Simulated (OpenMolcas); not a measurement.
# AlH2F (SMILES [F][AlH2]), step by step

We compute the energy (UHF/STO-3G), then the energy (CASSCF(2,2)/STO-3G), then a single-point energy (CASPT2(2,2)/STO-3G), then a single-point energy (SC-NEVPT2(2,2)/STO-3G), then a single-point energy (MRCI(2,2)/STO-3G) of AlH2F. 

The calculation is run with OpenMolcas 26.06.

2 further runs of the same task are left out: 1 for a known fault of the program, 1 set aside as unsound or not needed.

## (1) The system as given

AlH2F: 4 atoms, total charge 0, spin state singlet. SMILES: `[F][AlH2]`. The F1–Al2 distance was set to 4.103 Å, away from the relaxed value. At this shape a bond of the SMILES string is far longer than usual.

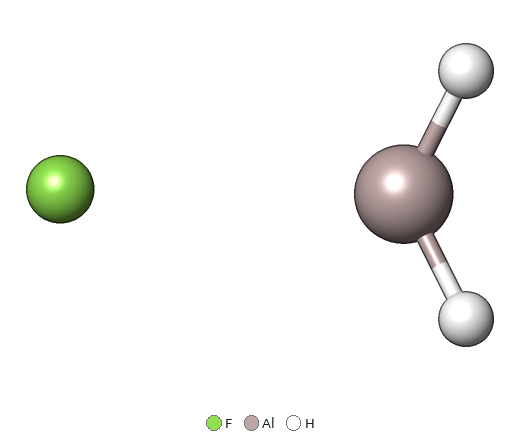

Viewed from a chosen angle; fluorine green, aluminium light grey, hydrogen white.

## (2) A single-point energy at UHF/STO-3G (run 1)

Input file step1.input:

```
* AlFH2 Hartree-Fock
&GATEWAY
BASLIB=$CurrDir
COORD
4
bohr
F     -1.65995999    -0.07170566     7.50042881
Al     0.01570362     0.00062361    -0.07050568
H     -0.73132401    -2.26332498    -1.69799451
H      1.37018372     2.29102836    -1.18935583
BASIS=STO-3G
GROUP=NoSym
&SEWARD
&SCF
UHF
SCRAMBLE=0.25
PRORBITALS=1 1
```

The basis set STO-3G is read from a file made from the Basis Set Exchange's data (not shown).

Run with:

```console
$ export MOLCAS_MEM=1860
$ pymolcas step1.input > step1.log
```

What it wrote:

```text
--- Start Module: gateway ---
[...]
--- Stop Module: gateway /rc=_RC_ALL_IS_WELL_ ---
--- Start Module: seward ---
[...]
      Basis functions           16
--- Stop Module: seward /rc=_RC_ALL_IS_WELL_ ---
--- Start Module: scf ---
[...]
       Convergence after 109 Iterations
[...]
::    Total SCF energy                               -338.0630473259
[...]
      Total spin, S                                     0.6191758900
[...]
      Total electronic charge=   24.000000
      Total            charge=   -0.000000
[...]
      Dipole Moment (debye):
      Origin of the operator (angstrom)=   -0.3359   -0.0145    1.5180
                   X= -3.0851E-01               Y= -1.3456E-02               Z=  1.3948E+00           Total=  1.4286E+00
      Quadrupole Moment (debye*angstrom):
[...]
--- Stop Module: scf /rc=_RC_ALL_IS_WELL_ ---
[...]
```

Wall time 3.9 s (1 thread of Arm Neoverse V1, shared host); peak memory 0.37 GiB.

## (3) The energy at CASSCF(2,2)/STO-3G (run 2)

Input file step2.inp:

```
>>> EXPORT MOLCAS_PRINT=2
&GATEWAY
BASLIB = $CurrDir
COORD
4
bohr
F     -1.65995999    -0.07170566     7.50042881
Al     0.01570362     0.00062361    -0.07050568
H     -0.73132401    -2.26332498    -1.69799451
H      1.37018372     2.29102836    -1.18935583
BASIS = STO-3G
GROUP = NoSym
&SEWARD
&RASSCF
FILEORB = $CurrDir/step1.UnaOrb
SPIN = 1
NACTEL = 2 0 0
INACTIVE = 11
RAS2 = 2
ORBLISTING = Nothing
ORBAPPEAR = Compact
```

The basis set STO-3G is read from a file made from the Basis Set Exchange's data (not shown).

Run with:

```console
$ export MOLCAS_MEM=1860
$ pymolcas step2.inp > step2.log
```

What it wrote:

```text
--- Start Module: gateway ---
[...]
--- Stop Module: gateway /rc=_RC_ALL_IS_WELL_ ---
--- Start Module: seward ---
[...]
      Basis functions           16
--- Stop Module: seward /rc=_RC_ALL_IS_WELL_ ---
--- Start Module: rasscf ---
[...]
      Number of active orbitals                  2
[...]
      Spin quantum number                      0.0
[...]
      Active orbitals                            2
[...]
      Number of CSFs                             3
[...]
      Number of root(s) required                 1
[...]
      Convergence after  7 iterations
[...]
      printout of CI-coefficients larger than  0.05 for root  1
      energy=    -338.062503
      conf/sym  11     Coeff  Weight
             1  20  -0.70711 0.50000
             3  02   0.70711 0.50000
      Natural orbitals and occupation numbers for root  1
      sym 1:   1.000000   1.000000
      ************************************************************************************************************************
      *                                                    Final results                                                     *
[...]
::    RASSCF root number  1 Total energy:   -338.06250327
[...]
      Total electronic charge=   24.000000
      Total            charge=   -0.000000
[...]
      Dipole Moment (debye):
      Origin of the operator (angstrom)=   -0.3359   -0.0145    1.5180
                   X= -3.1093E-01               Y= -1.3559E-02               Z=  1.4058E+00           Total=  1.4398E+00
      Quadrupole Moment (debye*angstrom):
[...]
--- Stop Module: rasscf /rc=_RC_ALL_IS_WELL_ ---
[...]
```

Run time: 1.6 s. Hardware: 1 thread of Arm Neoverse V1, shared host; peak memory 0.37 GiB.

## (4) The energy at CASPT2(2,2)/STO-3G (run 3)

Input file step3.input:

```
* AlFH2 CASPT2
>>> EXPORT MOLCAS_PRINT=2

&GATEWAY
 BasLib=$CurrDir
 Coord
 4
 bohr
 F     -1.65995999    -0.07170566     7.50042881
 Al     0.01570362     0.00062361    -0.07050568
 H     -0.73132401    -2.26332498    -1.69799451
 H      1.37018372     2.29102836    -1.18935583
 Basis=STO-3G
 Group=NoSym

&SEWARD

&RASSCF
 FileOrb=$CurrDir/step2.RasOrb
 Spin=1
 Nactel=2 0 0
 Inactive=11
 Ras2=2
 OrbListing=Nothing
 OrbAppear=Compact

&CASPT2
 Imaginary=0.1
 Frozen=6
```

The basis set STO-3G is read from a file made from the Basis Set Exchange's data (not shown).

Run with:

```console
$ export MOLCAS_MEM=1860
$ pymolcas step3.input > step3.log
```

What it wrote:

```text
--- Start Module: gateway ---
[...]
--- Stop Module: gateway /rc=_RC_ALL_IS_WELL_ ---
[...]
      Basis functions           16
[...]
--- Start Module: rasscf ---
[...]
      Number of active orbitals                  2
[...]
      Spin quantum number                      0.0
[...]
      Active orbitals                            2
[...]
      Number of CSFs                             3
[...]
      Number of root(s) required                 1
[...]
      Convergence after  4 iterations
[...]
      printout of CI-coefficients larger than  0.05 for root  1
      energy=    -338.062503
      conf/sym  11     Coeff  Weight
             1  20  -0.70711 0.50000
             3  02   0.70711 0.50000
      Natural orbitals and occupation numbers for root  1
      sym 1:   1.000000   1.000000
      ************************************************************************************************************************
      *                                                    Final results                                                     *
[...]
::    RASSCF root number  1 Total energy:   -338.06250327
[...]
      Total electronic charge=   24.000000
      Total            charge=   -0.000000
[...]
      Dipole Moment (debye):
      Origin of the operator (angstrom)=   -0.3359   -0.0145    1.5180
                   X= -3.1094E-01               Y= -1.3556E-02               Z=  1.4057E+00           Total=  1.4398E+00
      Quadrupole Moment (debye*angstrom):
[...]
--- Stop Module: rasscf /rc=_RC_ALL_IS_WELL_ ---
--- Start Module: caspt2 ---
[...]
 ###    WARNING: User changed nr of frozen orbitals.                         ###
 ###############################################################################
[...]
      E2 (Variational):          -0.0230885834
      Total energy:            -338.0855918558
[...]
      Reference weight:           0.98766
[...]
::    CASPT2 Root  1     Total energy:   -338.08559186
[...]
--- Stop Module: caspt2 /rc=_RC_ALL_IS_WELL_ ---
[...]
```

Wall time 1.6 s (1 thread of Arm Neoverse V1, shared host); peak memory 0.37 GiB.

## (5) The energy at SC-NEVPT2(2,2)/STO-3G (run 4)

Input file step4.inp:

```
&GATEWAY
 BasLib=$CurrDir
 Coord
 4
 bohr
 F     -1.65995999    -0.07170566     7.50042881
 Al     0.01570362     0.00062361    -0.07050568
 H     -0.73132401    -2.26332498    -1.69799451
 H      1.37018372     2.29102836    -1.18935583
 Basis=STO-3G
 Group=NoSym

&SEWARD

&RASSCF
 FileOrb=$CurrDir/step2.RasOrb
 Spin=1
 Nactel=2 0 0
 Inactive=11
 Ras2=2
 OrbListing=Nothing
 OrbAppear=Compact

&CASPT2
 SC-NEVPT2
 Frozen=6
```

The basis set STO-3G is read from a file made from the Basis Set Exchange's data (not shown).

Run with:

```console
$ export MOLCAS_MEM=1860
$ pymolcas step4.inp > step4.log
```

What it wrote:

```text
--- Start Module: gateway ---
[...]
--- Stop Module: gateway /rc=_RC_ALL_IS_WELL_ ---
[...]
      Basis functions           16
[...]
--- Start Module: rasscf ---
[...]
      Number of active orbitals                  2
[...]
      Spin quantum number                      0.0
[...]
      Active orbitals                            2
[...]
      Number of CSFs                             3
[...]
      Number of root(s) required                 1
[...]
      Convergence after  4 iterations
[...]
      printout of CI-coefficients larger than  0.05 for root  1
      energy=    -338.062503
      conf/sym  11     Coeff  Weight
             1  20  -0.70711 0.50000
             3  02   0.70711 0.50000
      Natural orbitals and occupation numbers for root  1
      sym 1:   1.000000   1.000000
      ************************************************************************************************************************
      *                                                    Final results                                                     *
[...]
::    RASSCF root number  1 Total energy:   -338.06250327
[...]
      Total electronic charge=   24.000000
      Total            charge=   -0.000000
[...]
      Dipole Moment (debye):
      Origin of the operator (angstrom)=   -0.3359   -0.0145    1.5180
                   X= -3.1094E-01               Y= -1.3556E-02               Z=  1.4057E+00           Total=  1.4398E+00
      Quadrupole Moment (debye*angstrom):
[...]
--- Stop Module: rasscf /rc=_RC_ALL_IS_WELL_ ---
--- Start Module: caspt2 ---
[...]
 ###    WARNING: User changed nr of frozen orbitals.                         ###
 ###############################################################################
[...]
      E2 (Variational):          -0.0225665007
[...]
      E2 (Variational):          -0.0225665020
      Total energy:            -338.0850697744
[...]
      Reference weight:           0.98815
[...]
::    SC-NEVPT2 Root  1     Total energy:   -338.08506977
[...]
--- Stop Module: caspt2 /rc=_RC_ALL_IS_WELL_ ---
[...]
```

Wall time 1.6 s (1 thread of Arm Neoverse V1, shared host); peak memory 0.37 GiB.

## (6) The energy at MRCI(2,2)/STO-3G (run 5)

Input file step5.inp:

```
* AlFH2 MRCI

&GATEWAY
  BASLIB = $CurrDir
  COORD
  4
  bohr
  F     -1.65995999    -0.07170566     7.50042881
  Al     0.01570362     0.00062361    -0.07050568
  H     -0.73132401    -2.26332498    -1.69799451
  H      1.37018372     2.29102836    -1.18935583
  BASIS = STO-3G
  GROUP = NoSym

&SEWARD

&RASSCF
  FILEORB = $CurrDir/step2.RasOrb
  SPIN = 1
  NACTEL = 2 0 0
  INACTIVE = 11
  RAS2 = 2
  ORBLISTING = Nothing
  ORBAPPEAR = Compact

&MOTRA
  LUMORB
  FROZEN = 6

&GUGA
  ELECTRONS = 12
  SPIN = 1
  INACTIVE = 5
  ACTIVE = 2
  CIALL = 1

&MRCI
  SDCI
```

The basis set STO-3G is read from a file made from the Basis Set Exchange's data (not shown).

Run with:

```console
$ export MOLCAS_MEM=1860
$ pymolcas step5.inp > step5.log
```

What it wrote:

```text
--- Start Module: gateway ---
[...]
--- Stop Module: gateway /rc=_RC_ALL_IS_WELL_ ---
[...]
      Basis functions           16
[...]
      Number of active orbitals                  2
[...]
      Spin quantum number                      0.0
[...]
      Active orbitals                            2
[...]
      Number of CSFs                             3
[...]
      Number of root(s) required                 1
[...]
      Convergence after  4 iterations
[...]
      printout of CI-coefficients larger than  0.05 for root  1
      energy=    -338.062503
      conf/sym  11     Coeff  Weight
             1  20  -0.70711 0.50000
             3  02   0.70711 0.50000
      Natural orbitals and occupation numbers for root  1
      sym 1:   1.000000   1.000000
      ************************************************************************************************************************
      *                                                    Final results                                                     *
[...]
::    RASSCF root number  1 Total energy:   -338.06250327
[...]
      Dipole Moment (debye):
      Origin of the operator (angstrom)=   -0.3359   -0.0145    1.5180
                   X= -3.1094E-01               Y= -1.3556E-02               Z=  1.4057E+00           Total=  1.4398E+00
      Quadrupole Moment (debye*angstrom):
[...]
      *** WARNING: Default frozen orbitals is overwritten by user input.
      *** Default values:   3
[...]
--- Start Module: guga ---
[...]
--- Stop Module: guga /rc=_RC_ALL_IS_WELL_ ---
--- Start Module: mrci ---
[...]
       (But an ACPF correction will be computed)
       USE THE DEFAULT ACPF G-VALUE GFAC=  0.16666666666666666
[...]
                      CI ENERGY:  -338.09768441
[...]
                ACPF CORRECTION:    -0.00091343
[...]
      Total electronic charge=   24.000000
      Total            charge=   -0.000000
[...]
     ACPF CORRECTION:     -0.00091343
[...]
  CI State   1     Total energy:   -338.09768441     QDav:     -0.00110184     QACPF:     -0.00091343
[...]
--- Stop Module: mrci /rc=_RC_ALL_IS_WELL_ ---
[...]
```

Wall time 1.8 s (1 thread of Arm Neoverse V1, shared host); peak memory 0.37 GiB.

## (7) What came out

| quantity | value |
| --- | --- |
| run 1, UHF/STO-3G: total energy | -338.06305 Eh |
| run 1, UHF/STO-3G: dipole moment | 1.43 D |
| run 1, UHF/STO-3G: HOMO energy | -4.11 eV |
| run 1, UHF/STO-3G: LUMO energy | 8.48 eV |
| run 1, UHF/STO-3G: HOMO–LUMO gap | 12.59 eV |
| run 1, UHF/STO-3G: ⟨S²⟩ | 1.003 |
| run 2, CASSCF(2,2)/STO-3G: total energy | -338.06250 Eh |
| run 2, CASSCF(2,2)/STO-3G: dipole moment (CASSCF density) | 1.44 D |
| run 3, CASPT2(2,2)/STO-3G: total energy | -338.08559 Eh |
| run 3, CASPT2(2,2)/STO-3G: dipole moment (CASSCF density) | 1.44 D |
| run 4, SC-NEVPT2(2,2)/STO-3G: total energy | -338.08507 Eh |
| run 4, SC-NEVPT2(2,2)/STO-3G: dipole moment (CASSCF density) | 1.44 D |
| run 5, MRCI(2,2)/STO-3G: total energy | -338.09768 Eh |
| run 5, MRCI(2,2)/STO-3G: dipole moment (CASSCF density) | 1.44 D |

**Reading.** ⟨S²⟩ (run 1, UHF/STO-3G) is 1.00 where a pure singlet has 0.00: the reference is spin-contaminated. Mulliken charges (run 1, UHF/STO-3G) run from -0.31 on H3 to +0.61 on Al2. Mulliken charges (run 3, CASPT2(2,2)/STO-3G) of the CASSCF density run from -0.31 on H3 to +0.62 on Al2.
